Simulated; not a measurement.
## Run report: SiNH$_{6}$SBr, molecular dynamics (part 1 of 2)

SiNH$_{6}$SBr, computed with RKS PBE0/def2-SVP.

It belongs to a series of runs on one base structure; here: dynamics from the highest image of the converged band. Figures and captions count atoms from 1; the log counts them from 0 in places.

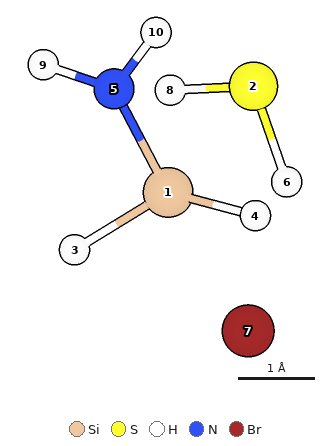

**Figure 1.** The starting structure (ball-and-stick view, seen at a tilt; atoms are numbered from 1 in the order of the input). Bond lengths as drawn: H–N 1.01 to 1.02 Å, H–S 1.35 to 1.40 Å, H–Si 1.48 Å and N–Si 1.73 Å.

**The input**
```yaml
crystal:
  periodic: [false, false, false]
  atoms:
    - { symbol: Si, position_ang: [-0.257243, -0.320121, -0.625376] }
    - { symbol: S, position_ang: [1.233734, 0.988883, 1.018806] }
    - { symbol: H, position_ang: [-1.639669, 0.14649, -0.892925] }
    - { symbol: H, position_ang: [0.757687, -0.952419, -1.49964] }
    - { symbol: "N", position_ang: [-0.617981, -1.576918, 0.506336] }
    - { symbol: H, position_ang: [1.344968, 1.858647, -0.076553] }
    - { symbol: Br, position_ang: [0.335211, 1.908705, -1.955349] }
    - { symbol: H, position_ang: [0.177592, 1.664076, 1.523885] }
    - { symbol: H, position_ang: [-1.433542, -1.535163, 1.107709] }
    - { symbol: H, position_ang: [0.099246, -2.182179, 0.893107] }
basis:
  gaussian: { orbitals: def2-SVP }
hamiltonian:
  xc: pbe0
md:
  timestep: 0.5
  n_steps: 79
  ensemble: nve
  temperature: 300.0
  initial_velocities: maxwell_boltzmann
  seed: 6856
```

Machine: 2 threads of Arm Neoverse V2, 24 GiB of memory available, shared host.

Run as:
```bash
dft run input.yaml --threads 2 --pin off --max-ram 3072MiB --backend cpu --events-out ev --progress --plain --runs-dir out
```

**The program's output**
```
Engine: dft, aarch64-unknown-linux-gnu
Functional definition: PBE0
  parameter a = 0.25
  parameter kappa = 0.804
  parameter beta = 0.06672455060314922
  exchange = (1 - a)*pbe_x(kappa = kappa, mu = beta*pi^2/3) + a*exact_x
  correlation = pbe_c(beta = beta)
1167 factors; integrals over basis functions are off by at most 3.4e-4 eV
mean field evaluation 1: about -90309.7402 eV, gradient 5.0e1 eV
mean field evaluation 2: about -90296.5249 eV, gradient 8.5e1 eV
mean field evaluation 4: about -90315.0323 eV, gradient 3.2e0 eV
mean field evaluation 8: about -90315.0650 eV, gradient 6.2e-2 eV
mean field evaluation 16: about -90315.0650 eV, gradient 1.7e-5 eV
mean field -90315.06502161 eV, -3319.0174217943 hartree, gradient 1.7e-5 eV, S^2 0.000000; 0 other end points of the search recorded, 0 dependent functions left out
the calculation of the forces begins
reference -90315.06504790 eV, -3319.0174227606 hartree; 39, 39 occupied and 73, 73 virtual orbitals, 1167 factors
md step     0: t =     0.00 fs  T =   300.0 K  F+E_penalty+E_count = -90315.06502161 eV  E_kin = 0.310224 eV  conserved = -90314.75479761 eV  (27 SCF iters)
these checks for a lower state are left out or cut short: starts, cluster_reference, orbital_swaps, neighbouring_geometries, increment
1167 factors; integrals over basis functions are off by at most 3.3e-4 eV
mean field -90315.05228942 eV, -3319.0169538950 hartree, gradient 5.6e-6 eV, S^2 0.000000; 0 other end points of the search recorded, 0 dependent functions left out
the calculation of the forces begins
reference -90315.05231564 eV, -3319.0169548585 hartree; 39, 39 occupied and 73, 73 virtual orbitals, 1167 factors
md step     1: t =     0.50 fs  T =   287.8 K  F+E_penalty+E_count = -90315.05228942 eV  E_kin = 0.297564 eV  conserved = -90314.75472562 eV  (30 SCF iters)
[... from here on the SCF iterations and repeated set-up lines of each step are left out, up to the last step ...]
md step     2: t =     1.00 fs  T =   253.2 K  F+E_penalty+E_count = -90315.01591106 eV  E_kin = 0.261784 eV  conserved = -90314.75412688 eV  (30 SCF iters)
md step     3: t =     1.50 fs  T =   205.7 K  F+E_penalty+E_count = -90314.96589961 eV  E_kin = 0.212737 eV  conserved = -90314.75316311 eV  (31 SCF iters)
md step     4: t =     2.00 fs  T =   160.0 K  F+E_penalty+E_count = -90314.91764022 eV  E_kin = 0.165426 eV  conserved = -90314.75221410 eV  (31 SCF iters)
md step     5: t =     2.50 fs  T =   129.9 K  F+E_penalty+E_count = -90314.88601450 eV  E_kin = 0.134318 eV  conserved = -90314.75169680 eV  (23 SCF iters)
md step     6: t =     3.00 fs  T =   123.1 K  F+E_penalty+E_count = -90314.87910979 eV  E_kin = 0.127295 eV  conserved = -90314.75181472 eV  (23 SCF iters)
md step     7: t =     3.50 fs  T =   138.0 K  F+E_penalty+E_count = -90314.89516809 eV  E_kin = 0.142726 eV  conserved = -90314.75244175 eV  (31 SCF iters)
md step     8: t =     4.00 fs  T =   165.6 K  F+E_penalty+E_count = -90314.92445664 eV  E_kin = 0.171225 eV  conserved = -90314.75323164 eV  (31 SCF iters)
md step     9: t =     4.50 fs  T =   194.0 K  F+E_penalty+E_count = -90314.95447458 eV  E_kin = 0.200632 eV  conserved = -90314.75384299 eV  (31 SCF iters)
md step    10: t =     5.00 fs  T =   213.8 K  F+E_penalty+E_count = -90314.97519925 eV  E_kin = 0.221099 eV  conserved = -90314.75410037 eV  (29 SCF iters)
md step    11: t =     5.50 fs  T =   220.4 K  F+E_penalty+E_count = -90314.98192921 eV  E_kin = 0.227915 eV  conserved = -90314.75401448 eV  (30 SCF iters)
md step    12: t =     6.00 fs  T =   214.3 K  F+E_penalty+E_count = -90314.97529883 eV  E_kin = 0.221588 eV  conserved = -90314.75371044 eV  (27 SCF iters)
md step    13: t =     6.50 fs  T =   199.3 K  F+E_penalty+E_count = -90314.95946401 eV  E_kin = 0.206122 eV  conserved = -90314.75334161 eV  (27 SCF iters)
md step    14: t =     7.00 fs  T =   180.6 K  F+E_penalty+E_count = -90314.93976031 eV  E_kin = 0.186729 eV  conserved = -90314.75303143 eV  (29 SCF iters)
md step    15: t =     7.50 fs  T =   162.4 K  F+E_penalty+E_count = -90314.92076352 eV  E_kin = 0.167915 eV  conserved = -90314.75284806 eV  (27 SCF iters)
md step    16: t =     8.00 fs  T =   147.4 K  F+E_penalty+E_count = -90314.90519973 eV  E_kin = 0.152400 eV  conserved = -90314.75279956 eV  (26 SCF iters)
md step    17: t =     8.50 fs  T =   136.3 K  F+E_penalty+E_count = -90314.89381335 eV  E_kin = 0.140976 eV  conserved = -90314.75283750 eV  (27 SCF iters)
md step    18: t =     9.00 fs  T =   128.8 K  F+E_penalty+E_count = -90314.88609928 eV  E_kin = 0.133220 eV  conserved = -90314.75287966 eV  (27 SCF iters)
md step    19: t =     9.50 fs  T =   124.5 K  F+E_penalty+E_count = -90314.88156619 eV  E_kin = 0.128721 eV  conserved = -90314.75284521 eV  (28 SCF iters)
md step    20: t =    10.00 fs  T =   124.0 K  F+E_penalty+E_count = -90314.88091934 eV  E_kin = 0.128205 eV  conserved = -90314.75271473 eV  (27 SCF iters)
md step    21: t =    10.50 fs  T =   129.3 K  F+E_penalty+E_count = -90314.88627412 eV  E_kin = 0.133699 eV  conserved = -90314.75257554 eV  (26 SCF iters)
md step    22: t =    11.00 fs  T =   142.3 K  F+E_penalty+E_count = -90314.89976605 eV  E_kin = 0.147168 eV  conserved = -90314.75259810 eV  (27 SCF iters)
md step    23: t =    11.50 fs  T =   162.6 K  F+E_penalty+E_count = -90314.92101063 eV  E_kin = 0.168098 eV  conserved = -90314.75291284 eV  (29 SCF iters)
md step    24: t =    12.00 fs  T =   185.5 K  F+E_penalty+E_count = -90314.94524747 eV  E_kin = 0.191775 eV  conserved = -90314.75347290 eV  (29 SCF iters)
md step    25: t =    12.50 fs  T =   203.2 K  F+E_penalty+E_count = -90314.96413323 eV  E_kin = 0.210094 eV  conserved = -90314.75403880 eV  (28 SCF iters)
md step    26: t =    13.00 fs  T =   208.0 K  F+E_penalty+E_count = -90314.96936953 eV  E_kin = 0.215056 eV  conserved = -90314.75431319 eV  (26 SCF iters)
md step    27: t =    13.50 fs  T =   196.3 K  F+E_penalty+E_count = -90314.95716203 eV  E_kin = 0.203041 eV  conserved = -90314.75412059 eV  (27 SCF iters)
md step    28: t =    14.00 fs  T =   171.5 K  F+E_penalty+E_count = -90314.93083367 eV  E_kin = 0.177322 eV  conserved = -90314.75351150 eV  (28 SCF iters)
md step    29: t =    14.50 fs  T =   142.4 K  F+E_penalty+E_count = -90314.90000001 eV  E_kin = 0.147249 eV  conserved = -90314.75275094 eV  (28 SCF iters)
md step    30: t =    15.00 fs  T =   120.2 K  F+E_penalty+E_count = -90314.87652055 eV  E_kin = 0.124333 eV  conserved = -90314.75218800 eV  (28 SCF iters)
md step    31: t =    15.50 fs  T =   113.3 K  F+E_penalty+E_count = -90314.86918488 eV  E_kin = 0.117114 eV  conserved = -90314.75207128 eV  (24 SCF iters)
md step    32: t =    16.00 fs  T =   123.3 K  F+E_penalty+E_count = -90314.87992162 eV  E_kin = 0.127506 eV  conserved = -90314.75241601 eV  (31 SCF iters)
md step    33: t =    16.50 fs  T =   145.5 K  F+E_penalty+E_count = -90314.90348622 eV  E_kin = 0.150462 eV  conserved = -90314.75302394 eV  (30 SCF iters)
md step    34: t =    17.00 fs  T =   170.9 K  F+E_penalty+E_count = -90314.93037348 eV  E_kin = 0.176747 eV  conserved = -90314.75362613 eV  (31 SCF iters)
md step    35: t =    17.50 fs  T =   190.4 K  F+E_penalty+E_count = -90314.95092006 eV  E_kin = 0.196900 eV  conserved = -90314.75401966 eV  (31 SCF iters)
md step    36: t =    18.00 fs  T =   197.7 K  F+E_penalty+E_count = -90314.95856887 eV  E_kin = 0.204459 eV  conserved = -90314.75411008 eV  (31 SCF iters)
md step    37: t =    18.50 fs  T =   191.1 K  F+E_penalty+E_count = -90314.95150821 eV  E_kin = 0.197614 eV  conserved = -90314.75389408 eV  (30 SCF iters)
md step    38: t =    19.00 fs  T =   173.5 K  F+E_penalty+E_count = -90314.93283031 eV  E_kin = 0.179389 eV  conserved = -90314.75344116 eV  (28 SCF iters)
md step    39: t =    19.50 fs  T =   151.4 K  F+E_penalty+E_count = -90314.90941720 eV  E_kin = 0.156517 eV  conserved = -90314.75290036 eV  (28 SCF iters)
md step    40: t =    20.00 fs  T =   132.6 K  F+E_penalty+E_count = -90314.88954669 eV  E_kin = 0.137069 eV  conserved = -90314.75247805 eV  (29 SCF iters)
md step    41: t =    20.50 fs  T =   123.1 K  F+E_penalty+E_count = -90314.87967673 eV  E_kin = 0.127332 eV  conserved = -90314.75234433 eV  (30 SCF iters)
md step    42: t =    21.00 fs  T =   125.1 K  F+E_penalty+E_count = -90314.88185276 eV  E_kin = 0.129332 eV  conserved = -90314.75252090 eV  (29 SCF iters)
md step    43: t =    21.50 fs  T =   135.9 K  F+E_penalty+E_count = -90314.89335799 eV  E_kin = 0.140492 eV  conserved = -90314.75286646 eV  (28 SCF iters)
md step    44: t =    22.00 fs  T =   150.5 K  F+E_penalty+E_count = -90314.90879841 eV  E_kin = 0.155611 eV  conserved = -90314.75318777 eV  (29 SCF iters)
md step    45: t =    22.50 fs  T =   164.1 K  F+E_penalty+E_count = -90314.92302470 eV  E_kin = 0.169655 eV  conserved = -90314.75336961 eV  (29 SCF iters)
md step    46: t =    23.00 fs  T =   173.6 K  F+E_penalty+E_count = -90314.93297698 eV  E_kin = 0.179563 eV  conserved = -90314.75341446 eV  (27 SCF iters)
md step    47: t =    23.50 fs  T =   178.3 K  F+E_penalty+E_count = -90314.93776194 eV  E_kin = 0.184362 eV  conserved = -90314.75340038 eV  (27 SCF iters)
md step    48: t =    24.00 fs  T =   178.1 K  F+E_penalty+E_count = -90314.93757514 eV  E_kin = 0.184173 eV  conserved = -90314.75340252 eV  (27 SCF iters)
md step    49: t =    24.50 fs  T =   173.2 K  F+E_penalty+E_count = -90314.93259399 eV  E_kin = 0.179154 eV  conserved = -90314.75343982 eV  (28 SCF iters)
md step    50: t =    25.00 fs  T =   163.6 K  F+E_penalty+E_count = -90314.92266163 eV  E_kin = 0.169196 eV  conserved = -90314.75346514 eV  (28 SCF iters)
md step    51: t =    25.50 fs  T =   149.5 K  F+E_penalty+E_count = -90314.90794281 eV  E_kin = 0.154547 eV  conserved = -90314.75339578 eV  (28 SCF iters)
md step    52: t =    26.00 fs  T =   132.4 K  F+E_penalty+E_count = -90314.89006822 eV  E_kin = 0.136888 eV  conserved = -90314.75318064 eV  (27 SCF iters)
md step    53: t =    26.50 fs  T =   116.0 K  F+E_penalty+E_count = -90314.87279659 eV  E_kin = 0.119935 eV  conserved = -90314.75286110 eV  (27 SCF iters)
md step    54: t =    27.00 fs  T =   105.2 K  F+E_penalty+E_count = -90314.86131957 eV  E_kin = 0.108744 eV  conserved = -90314.75257573 eV  (26 SCF iters)
md step    55: t =    27.50 fs  T =   104.2 K  F+E_penalty+E_count = -90314.86020136 eV  E_kin = 0.107727 eV  conserved = -90314.75247426 eV  (27 SCF iters)
md step    56: t =    28.00 fs  T =   114.7 K  F+E_penalty+E_count = -90314.87117896 eV  E_kin = 0.118570 eV  conserved = -90314.75260901 eV  (27 SCF iters)
md step    57: t =    28.50 fs  T =   134.9 K  F+E_penalty+E_count = -90314.89236177 eV  E_kin = 0.139453 eV  conserved = -90314.75290832 eV  (27 SCF iters)
md step    58: t =    29.00 fs  T =   160.4 K  F+E_penalty+E_count = -90314.91917393 eV  E_kin = 0.165907 eV  conserved = -90314.75326661 eV  (27 SCF iters)
md step    59: t =    29.50 fs  T =   185.9 K  F+E_penalty+E_count = -90314.94586169 eV  E_kin = 0.192240 eV  conserved = -90314.75362194 eV  (28 SCF iters)
md step    60: t =    30.00 fs  T =   205.6 K  F+E_penalty+E_count = -90314.96649708 eV  E_kin = 0.212562 eV  conserved = -90314.75393511 eV  (28 SCF iters)
md step    61: t =    30.50 fs  T =   214.3 K  F+E_penalty+E_count = -90314.97575055 eV  E_kin = 0.221622 eV  conserved = -90314.75412842 eV  (27 SCF iters)
md step    62: t =    31.00 fs  T =   209.0 K  F+E_penalty+E_count = -90314.97020280 eV  E_kin = 0.216103 eV  conserved = -90314.75409971 eV  (26 SCF iters)
md step    63: t =    31.50 fs  T =   189.7 K  F+E_penalty+E_count = -90314.94993570 eV  E_kin = 0.196131 eV  conserved = -90314.75380498 eV  (26 SCF iters)
md step    64: t =    32.00 fs  T =   160.4 K  F+E_penalty+E_count = -90314.91922564 eV  E_kin = 0.165918 eV  conserved = -90314.75330791 eV  (28 SCF iters)
md step    65: t =    32.50 fs  T =   128.5 K  F+E_penalty+E_count = -90314.88560155 eV  E_kin = 0.132850 eV  conserved = -90314.75275200 eV  (29 SCF iters)
md step    66: t =    33.00 fs  T =   101.9 K  F+E_penalty+E_count = -90314.85763973 eV  E_kin = 0.105346 eV  conserved = -90314.75229402 eV  (29 SCF iters)
md step    67: t =    33.50 fs  T =    87.5 K  F+E_penalty+E_count = -90314.84249678 eV  E_kin = 0.090449 eV  conserved = -90314.75204749 eV  (30 SCF iters)
md step    68: t =    34.00 fs  T =    89.0 K  F+E_penalty+E_count = -90314.84406598 eV  E_kin = 0.092005 eV  conserved = -90314.75206064 eV  (24 SCF iters)
md step    69: t =    34.50 fs  T =   106.2 K  F+E_penalty+E_count = -90314.86214842 eV  E_kin = 0.109826 eV  conserved = -90314.75232241 eV  (24 SCF iters)
md step    70: t =    35.00 fs  T =   135.2 K  F+E_penalty+E_count = -90314.89259447 eV  E_kin = 0.139816 eV  conserved = -90314.75277864 eV  (30 SCF iters)
md step    71: t =    35.50 fs  T =   169.1 K  F+E_penalty+E_count = -90314.92819366 eV  E_kin = 0.174853 eV  conserved = -90314.75334066 eV  (30 SCF iters)
md step    72: t =    36.00 fs  T =   199.5 K  F+E_penalty+E_count = -90314.96015488 eV  E_kin = 0.206267 eV  conserved = -90314.75388778 eV  (26 SCF iters)
md step    73: t =    36.50 fs  T =   218.4 K  F+E_penalty+E_count = -90314.98010633 eV  E_kin = 0.225833 eV  conserved = -90314.75427295 eV  (27 SCF iters)
md step    74: t =    37.00 fs  T =   220.6 K  F+E_penalty+E_count = -90314.98244159 eV  E_kin = 0.228084 eV  conserved = -90314.75435779 eV  (26 SCF iters)
md step    75: t =    37.50 fs  T =   205.3 K  F+E_penalty+E_count = -90314.96642341 eV  E_kin = 0.212348 eV  conserved = -90314.75407586 eV  (30 SCF iters)
md step    76: t =    38.00 fs  T =   177.5 K  F+E_penalty+E_count = -90314.93704608 eV  E_kin = 0.183547 eV  conserved = -90314.75349907 eV  (30 SCF iters)
md step    77: t =    38.50 fs  T =   146.0 K  F+E_penalty+E_count = -90314.90377360 eV  E_kin = 0.150942 eV  conserved = -90314.75283195 eV  (31 SCF iters)
```

The PBE0/def2-SVP dynamics run behind this (10 atoms in its input) took 4.3 min of wall time on 2 threads of Arm Neoverse V2. The machine was shared, so the time is rough. The program was a development build.
